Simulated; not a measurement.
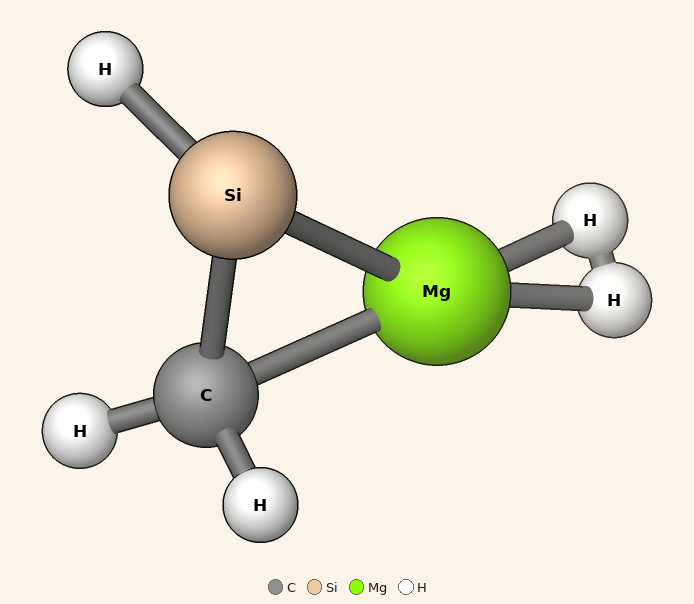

The structure as it stands in the input.

Input file:

```yaml
crystal:
  periodic: [false, false, false]
  atoms:
    - {symbol: C, position_ang: [-0.752665, -0.101469, -0.485573]}
    - {symbol: Si, position_ang: [0.571672, 1.013899, 0.308829]}
    - {symbol: Mg, position_ang: [0.469512, -1.508392, 0.548853]}
    - {symbol: H, position_ang: [-1.637565, -0.151983, 0.174179]}
    - {symbol: H, position_ang: [-1.097671, 0.101635, -1.503673]}
    - {symbol: H, position_ang: [1.423555, -2.899096, 0.886701]}
    - {symbol: H, position_ang: [1.499443, 1.399538, -0.833134]}
    - {symbol: H, position_ang: [0.843215, -3.156135, 1.048364]}
basis:
  gaussian: {orbitals: def2-SVPD}
total_charge: -1
hamiltonian: {xc: pbe, dispersion: d4}
relax: {f_tol: 0.03, max_steps: 250}
```

Command:

```sh
dft run in.yaml --threads 2 --pin off --events-out ev --progress --plain --max-ram 4352MiB
```

What the program printed (its end):

```
925 factors; their error is unknown
mean field -14424.71680162 eV, -530.0985650353 hartree, gradient 2.1e-5 eV, S^2 0.000000; 1 other end points of the search recorded, 0 dependent functions left out
the calculation of the forces begins
reference -14424.71685856 eV, -530.0985671278 hartree; 19, 19 occupied and 86, 86 virtual orbitals, 925 factors
Total energy: -14424.97420596 eV, -530.1080244702 hartree
Atom 0 at    -0.789630    -0.263654    -0.407296 Å, force    -0.020561     0.001140     0.010223 eV/Å
Atom 1 at     0.337812     0.962946     0.263274 Å, force     0.015131     0.006192    -0.000733 eV/Å
Atom 2 at     2.273489    -0.638178     1.568306 Å, force     0.001884     0.009918     0.006164 eV/Å
Atom 3 at    -1.581043    -0.707250     0.227685 Å, force     0.014994    -0.000898    -0.016526 eV/Å
Atom 4 at    -0.841872    -0.600545    -1.460098 Å, force    -0.001709     0.002107     0.000510 eV/Å
Atom 5 at     0.537721    -2.943051     0.642830 Å, force    -0.016318    -0.001158    -0.021578 eV/Å
Atom 6 at     1.232462     1.235860    -0.991197 Å, force    -0.009405    -0.011162     0.001639 eV/Å
Atom 7 at     0.150558    -2.348131     0.301043 Å, force     0.015984    -0.006140     0.020301 eV/Å
Dipole moment:    -0.443575    -0.013773    -0.184950 e Å
```

Time and hardware: the run behind this (8 atoms in its input) needed 51 s on 2 threads of Arm Neoverse V1. The host was shared, and the program was a development build.
